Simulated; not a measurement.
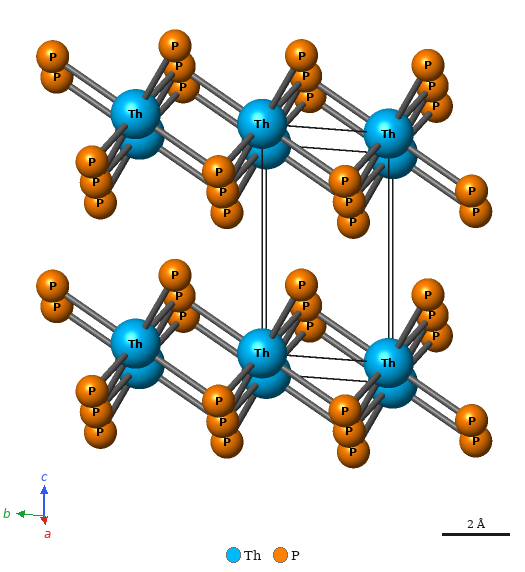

A crystal of ThP₂ (built on the CdI2 type) (coarse preliminary run), before the relaxation. The picture is a ball-and-stick view of the cell of the calculation, repeated 1 × 2 × 1 with one cell outlined, seen from a free direction.

The calculation used an electronic-structure code, DFT PBEsol, scalar-relativistic, plane waves, PAW.

The input:
```yaml
crystal:
  lattice:
    - [4.3325137253, -1.0e-10, 0.0]
    - [-2.1662568626, 3.7520669484, 0.0]
    - [0.0, 0.0, 6.9892438399]
  atoms:
    - { symbol: Th, position: [0.0, 0.0, 0.0] }
    - { symbol: P, position: [0.3333333333, 0.6666666667, 0.252] }
    - { symbol: P, position: [0.6666666667, 0.3333333333, 0.748] }
basis:
  ecutwfc: 420
  ecutrho_ratio: 4
kpoints:
  mp_grid: { grid: [6, 6, 4] }
hamiltonian:
  xc: pbesol
scf:
  occupations: { method: gaussian, width: 0.05 }
output:
  forces: true
  stress: true
  eigenvalues: true
relax:
  f_tol: 0.04
  max_steps: 40
  cell: { stress_tol: 0.4, fix: [volume] }
```

Command:
```bash
dft run input.yaml --threads 4 --pin off --max-ram 4096MiB --backend cpu --events-out ev --progress --plain --runs-dir out
```

Q: Predict the outcome.

A: After 5 accepted moves (6 points after the start) the energy has fallen by 302 meV per atom. The largest force component goes from 1.7 to 0.019 eV/Å. Pressure: −9.32 GPa at the start and −0.67 GPa at the end. The SCF was repeated once at an unchanged geometry on a basis and grid sized afresh for the cell, which shifted the energy by less than 0.05 meV per atom at most. The largest moves relative to the cell, 0.49 Å, are those of P2 and P3. P3 goes along +c. Th stays in place. The drawn cell changes at constant volume: a = b 4.333 → 4.393 Å (+1.4 %), c 6.989 → 6.798 Å (−2.7 %). Some distances before and after: Th1–P2 3.059 → 2.817 Å. Bond angles that change, for instance: P2–Th1–P3 89.8° → 77.5°, Th1–P2–Th1 90.2° → 102.5°, P2–Th1–P2 90.2° → 102.5°. The space group stays P-3m1 (No. 164).

The structure at the end:

```
CELL_PARAMETERS angstrom
4.39288 0.00000 0.00000
-2.19644 3.80435 0.00000
0.00000 0.00000 6.79847
ATOMIC_POSITIONS crystal
Th 0.00000 0.00000 0.00000
P 0.33333 0.66667 0.18021
P 0.66667 0.33333 0.81979
```

The end point in the same view:

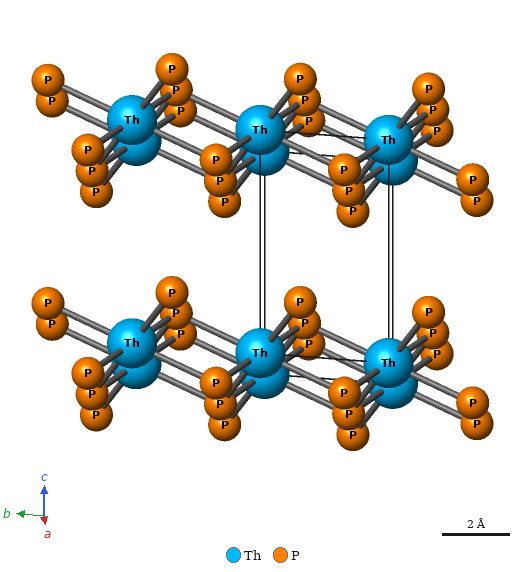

Time and hardware: the PBEsol fixed-volume relaxation behind this (3 atoms in its input) needed 20 s on 4 threads (processor not recorded). The program was a development build.
